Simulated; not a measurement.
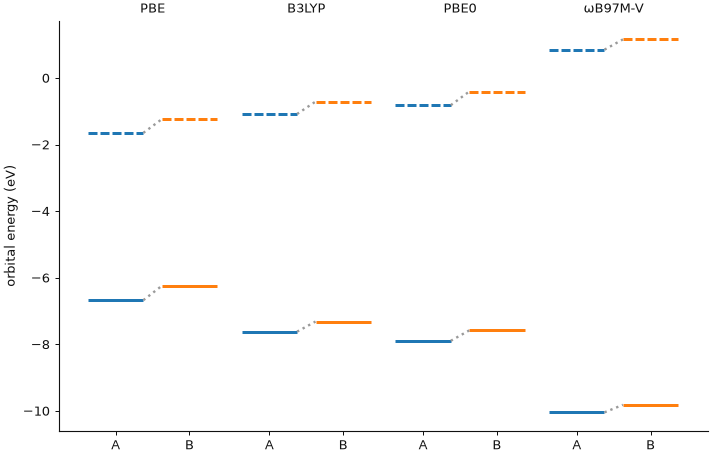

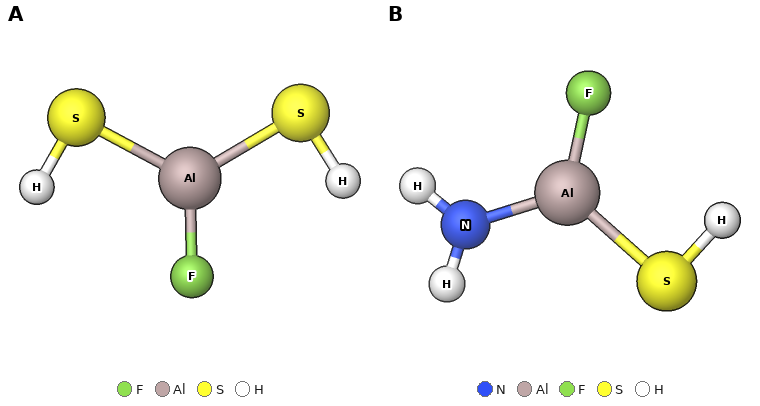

One change: A, AlH₂S₂F (SMILES [F][Al]([SH])[SH]), becomes B, AlNH₃SF (SMILES [NH2][Al]([F])[SH]). SH on Al is replaced by NH₂. HOMO (solid) and LUMO (dashed) computed in def2-TZVPP at PBE0-D4/def2-TZVP geometries, both minima by their frequencies, gas phase. Empty levels above zero depend strongly on the basis.

### What does the change do to HOMO and LUMO?

PBE: the HOMO rises by 0.43 eV, the LUMO rises by 0.41 eV, and the separation goes from 5.03 to 5.01 eV. B3LYP: the HOMO rises by 0.30 eV, the LUMO rises by 0.37 eV, and the separation goes from 6.54 to 6.61 eV. PBE0: the HOMO rises by 0.31 eV, the LUMO rises by 0.41 eV, and the separation goes from 7.08 to 7.17 eV. ωB97M-V: the HOMO rises by 0.23 eV, the LUMO rises by 0.31 eV, and the separation goes from 10.89 to 10.98 eV.

### Do the functionals agree on the effect?

They agree on the direction for both levels; the HOMO shift lies between 0.23 and 0.43 eV and the LUMO shift between 0.31 and 0.41 eV, while the separations themselves differ by up to 6.0 eV between functionals.
